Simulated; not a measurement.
Single-point calculation of Be₃CdS₂

Be₃CdS₂ (6 atoms in the cell), computed with DFT, PBE, plane waves, PAW, no spin polarisation.

The structure was made by a generator, so it may or may not be a known phase. Some settings of this run were made unusual or wrong on purpose.

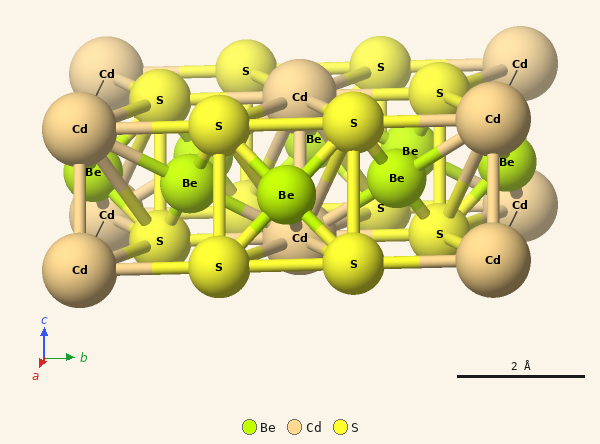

*The input geometry (ball-and-stick view of the cell 2 times as large as that of the calculation, set on its symmetry axes, seen at an oblique angle).*

**What the run reported**

| quantity | value |
| --- | --- |
| outcome | converged |
| space group (tolerance 0.01 Å) | C2/m (12) |
| electrons treated | 38 |
| free energy | −10287.6307 eV |
| Fermi energy | 29.255 eV |
| gap on the k-point mesh | none (metallic) |
| pressure | 591.34 GPa |
| largest force (length of the vector) | 6.695 eV/Å |
| hardware | 1 thread of Intel Xeon @ 2.70GHz, 189 GiB of memory available, shared host |
| wall time | 9.3 s |
| peak memory | 0.45 GiB |

**Diagnosis**

This input holds a deliberate fault: a lattice far too small (`crystal.lattice`). The atoms are squeezed together and the pressure is enormous. The program still converged, but the numbers can't be taken as results for the intended system.

**The input**
```yaml
crystal:
  lattice:
    - [2.35017282, -3.27690189, -0.46527452]
    - [2.35017282, 3.27690189, -0.46527452]
    - [-0.54865887, 0.0, 2.2300006]
  atoms:
    - { symbol: Be, position: [0.0, 0.5, 0.5] }
    - { symbol: Be, position: [0.5, 0.0, 0.5] }
    - { symbol: Be, position: [0.5, 0.5, 0.5] }
    - { symbol: Cd, position: [0.0, 0.0, 0.0] }
    - { symbol: S, position: [0.662263316, 0.337736684, 0.0] }
    - { symbol: S, position: [0.337736684, 0.662263316, 0.0] }
basis:
  ecutwfc: 420
kpoints:
  mp_grid: { grid: [8, 8, 12] }
hamiltonian:
  xc: pbe
scf:
  occupations: { method: gaussian, width: 0.1 }
  max_iter: 50
output:
  forces: true
  eigenvalues: true
  stress: true
```

Launch command:
```bash
dft run input.yaml --threads 1 --pin off --max-ram 2560MiB --backend cpu --events-out ev --progress --plain --runs-dir out
```

**The program's output**
```
Engine: dft, x86_64-unknown-linux-gnu
Pseudopotentials: kind: paw
Pseudopotential: Be, paw, valence charge 2, recommended cutoff 420 eV (normal), Be.paw
Pseudopotential: Cd, paw, valence charge 20, recommended cutoff 420 eV (normal), Cd.paw
Pseudopotential: S, paw, valence charge 6, recommended cutoff 420 eV (normal), S.paw
Functional definition: PBE
  parameter kappa = 0.804
  parameter beta = 0.06672455060314922
  exchange = pbe_x(kappa = kappa, mu = beta*pi^2/3)
  correlation = pbe_c(beta = beta)
Crystal: 6 atoms, lattice volume = 32.675 Å³
Basis set: ecut = 420 eV, 627 PW (Γ), exchange–correlation on 60×60×32 points (8 copies of the dense FFT grid, shifted against one another)
Bands: 25, of which v1, the nominal top of the filled ones, is band 19 counted from 1 (18 counted from 0)
Symmetry: 4 space group operations
Space group: C2/m (ITA 12), of the structure as read, at distance tolerance 3.2e-5 Å
k-points: 222 of 768
Non-local potential: Be, projectors of the file, l = 0: 2, l = 1: 2, l = 2: 1
Non-local potential: Cd, projectors of the file, l = 0: 3, l = 1: 2, l = 2: 2, l = 3: 1
Non-local potential: S, projectors of the file, l = 0: 2, l = 1: 2, l = 2: 2
PAW form: soft (Blöchl's): semilocal exchange-correlation on the pseudo side does not see the compensation charge
PAW one-centre angular grid: Be, 110 points (default); XC on 64 Gauss nodes
PAW one-centre angular grid: Cd, 590 points (default); XC on 64 Gauss nodes
PAW one-centre angular grid: S, 110 points (default); XC on 64 Gauss nodes
Initial density: superposition of atomic densities (neutral atoms: chi_scale 0, normalization atom), corrected by the library's trained network
Initial wavefunctions: pseudopotential atomic-orbital guess
Functional: x = pbe(κ = 0.804, μ = 0.2195149727645171), c = pbe(β = 0.06672455060314922)
SCF iter   1: F=—  HF=-10288.105063 eV  |F-HF|=—  |Δ(HF+E_count)|=         —  Δρ=5.47e-2  dr2=9.81e-1  ethr=1.77e-3  ⟨swp⟩=7.3  Hψ=31813  notcnv=0  defer=8
preconditioner: auto → none  [metal: Δε(μ)=0.068 eV  Ē_g=15.703 eV  σ=0.100 eV  W_gap=0.36  n_scr=6 (ndim 8)  ℏωp=35.6 eV  f_vac=0.000  D(μ)=0.77/eV (n_scr^D=6)  sad-step TF]
SCF iter   2: F=—  HF=-10287.781546 eV  |F-HF|=—  |Δ(HF+E_count)|=   3.24e-1  Δρ=3.34e-2  dr2=3.93e-1  ethr=1.77e-3  ⟨swp⟩=2.0  Hψ=8316  notcnv=0  defer=301
SCF iter   3: F=—  HF=-10287.636685 eV  |F-HF|=—  |Δ(HF+E_count)|=   1.45e-1  Δρ=6.75e-3  dr2=1.99e-2  ethr=1.03e-3  ⟨swp⟩=3.0  Hψ=9507  notcnv=0  defer=301
SCF iter   4: F=—  HF=-10287.632108 eV  |F-HF|=—  |Δ(HF+E_count)|=   4.58e-3  Δρ=3.28e-3  dr2=4.61e-3  ethr=5.23e-5  ⟨swp⟩=2.0  Hψ=10351  notcnv=0  defer=304
SCF iter   5: F=—  HF=-10287.630809 eV  |F-HF|=—  |Δ(HF+E_count)|=   1.30e-3  Δρ=9.25e-4  dr2=3.52e-4  ethr=1.21e-5  ⟨swp⟩=2.0  Hψ=7552  notcnv=0  defer=304
SCF iter   6: F=—  HF=-10287.630700 eV  |F-HF|=—  |Δ(HF+E_count)|=   1.08e-4  Δρ=2.12e-4  dr2=2.43e-5  ethr=9.27e-7  ⟨swp⟩=2.0  Hψ=7925  notcnv=0  defer=304
SCF iter   7: F=—  HF=-10287.630703 eV  |F-HF|=—  |Δ(HF+E_count)|=   2.37e-6  Δρ=4.44e-5  dr2=2.77e-7  ethr=6.38e-8  ⟨swp⟩=2.0  Hψ=7355  notcnv=0  defer=303
SCF iter   8: F=-10287.630703 eV  HF=-10287.630703 eV  |F-HF|=2.18e-10  |Δ(HF+E_count)|=   7.61e-8  Δρ=7.41e-6  dr2=6.81e-9  ethr=2.63e-10  ⟨swp⟩=10.7  Hψ=26628  notcnv=0
SCF 1 converged in 8 iterations: F = -10287.630703 eV  dr2 = 6.81e-9
  greatest PAW one-centre occupation: 1.132 electrons in one spin orbital (limit 2), on the Be atom at site 1 (counted from 0), in its partial waves of l = 1
SCF converged after 8 iterations
Free energy (F): -10287.630703 eV
Harris-Foulkes:  -10287.630703 eV  (|F-HF|=2.18e-10)
Internal energy: -10287.625322 eV  (E = F + TS)
E sigma→0 (E₀):  -10287.628012 eV
Entropy (-TS):   -0.005381 eV (-0.897 meV/atom)
Fermi energy:    29.254824 eV
--- Per-component energies (eV) ---
  E_band       = 150.542854
  E_kinetic    = 947.438889
  E_local      = -2564.304460  (includes V_loc(G=0)·N_el)
  E_nonlocal   = 131.329760
  E_hartree    = 1360.769213
  E_xc         = -481.485363
  E_vxc        = -525.546680  (∫ρ·V_xc dr)
  E_paw        = -5471.384906  (= ΣΔE_a)
  E_vpaw       = -559.911660  (= ΣTr[D̂ρ^β])
  E_aug_tail   = 0.000012  (compensation charges beyond the density's cutoff)
  E_ewald      = -4209.988468
  E_smearing   = -0.005381  (= −TS)
  E_closure    = -0.000000  (closes the sum)
  Σ components = -10287.630703   (vs F -10287.630703, Δ=0.00e0)
--- Forces (eV/Å), atoms counted from 1 ---
  atom   1  Be     0.00000000     0.00000000     0.00000000
  atom   2  Be     0.00000000     0.00000000     0.00000000
  atom   3  Be     0.00000000    -0.00000000    -0.00000000
  atom   4  Cd    -0.00000000     0.00000000    -0.00000000
  atom   5  S     -0.00000000     6.69457300    -0.00000000
  atom   6  S      0.00000000    -6.69457300     0.00000000
  max |Σ_I F_I| component: 1.18e-30 eV/Å
--- Stress (GPa, compression-positive) ---
      540.571374      -0.000000     194.042372
       -0.000000     545.026950      -0.000000
      194.042358      -0.000000     688.412520
  P = ⅓ Tr σ = 591.3369 GPa (5913.369 kbar)
--- Band table (eV; the first three rows and the last of 222) ---
  k-point 0: bands = ["-77.0511", "-38.2815", "-38.1305", "-37.8422", "4.7526", "8.5036", "13.0945", "13.8023", "13.9137", "15.7076", "17.6105", "17.7082", "17.9818", "19.5639", "21.1370", "24.4112", "24.5933", "27.8310", "28.0658", "29.8670", "34.1390", "35.4327", "35.4753", "37.1176", "37.3202"]
  k-point 1: bands = ["-77.0456", "-38.2763", "-38.1289", "-37.8875", "4.8906", "8.6569", "13.1482", "13.9100", "14.1915", "15.4419", "16.8326", "18.0437", "18.4201", "19.6027", "21.0689", "23.4526", "25.0463", "26.5404", "28.0113", "31.1902", "33.3500", "35.2324", "36.0275", "36.3557", "37.9630"]
  k-point 2: bands = ["-77.0304", "-38.2623", "-38.1381", "-37.9969", "5.2892", "9.1056", "13.2578", "14.2130", "14.9563", "14.9859", "15.9605", "17.9420", "19.1190", "19.6362", "20.8613", "21.8943", "24.5626", "25.8459", "28.4171", "31.4119", "32.7630", "33.9357", "35.5498", "36.5602", "38.6272"]
  k-point 221: bands = ["-76.9680", "-38.5743", "-38.2072", "-38.0328", "8.8852", "11.1229", "12.6311", "13.0180", "14.7551", "15.6065", "15.9428", "16.7167", "16.9678", "17.6833", "22.3095", "23.4102", "23.5834", "26.3336", "27.1778", "27.4947", "29.2560", "32.6237", "33.7178", "34.5665", "35.3924"]
```
